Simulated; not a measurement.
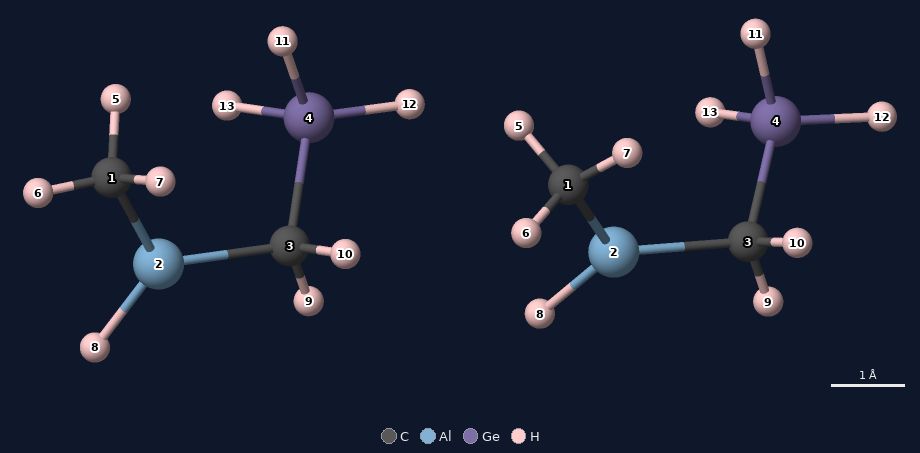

Two geometries of C₂H₉AlGe, drawn at one scale. One is the start of a relaxation, the other its converged end. A ball-and-stick model, seen from a free direction.

The calculation used RKS PBE0-D4/def2-SVP. (no spin polarisation; force threshold 0.015 eV/Å; at most 40 steps)

Question: Which geometry has the lower energy?

Answer: The right one is the relaxed one. The run was meant to prepare an end point of a later path (torsion) calculation, from a guessed geometry; whether the relaxed structure still is that end point isn't judged here. H5 moves most after the best rigid fit: 0.90 Å. Largest moves by element: H 0.90 Å, C 0.21 Å, Al 0.18 Å, Ge 0.14 Å. Among the contacts that change: Ge4–H13 1.609 → 1.544 Å, C3–H10 1.157 → 1.104 Å, C1–H7 1.152 → 1.102 Å, Ge4–H12 1.494 → 1.543 Å. Among the angles between lasting bonds that change: H12–Ge4–H13 114.0° → 108.3°, C3–Ge4–H11 106.0° → 110.1°, C3–Ge4–H13 106.6° → 110.5°. Among other motions, groups turn about C1–Al2 by about 50°, Al2–C3 by about 20°. Over 27 accepted moves (30 points after the start) the energy falls by 22.0 kJ/mol. The largest force component goes from 1.9 to 0.014 eV/Å. The line search rejected the trial steps at points 6, 14, 15 of the run, counted from 0. The forces were under the threshold at step 12 (counted from 0), but the run went on from there. Cost: 3.5 min on 2 threads of Arm Neoverse N1, with other jobs on the host, peak memory 0.31 GiB.
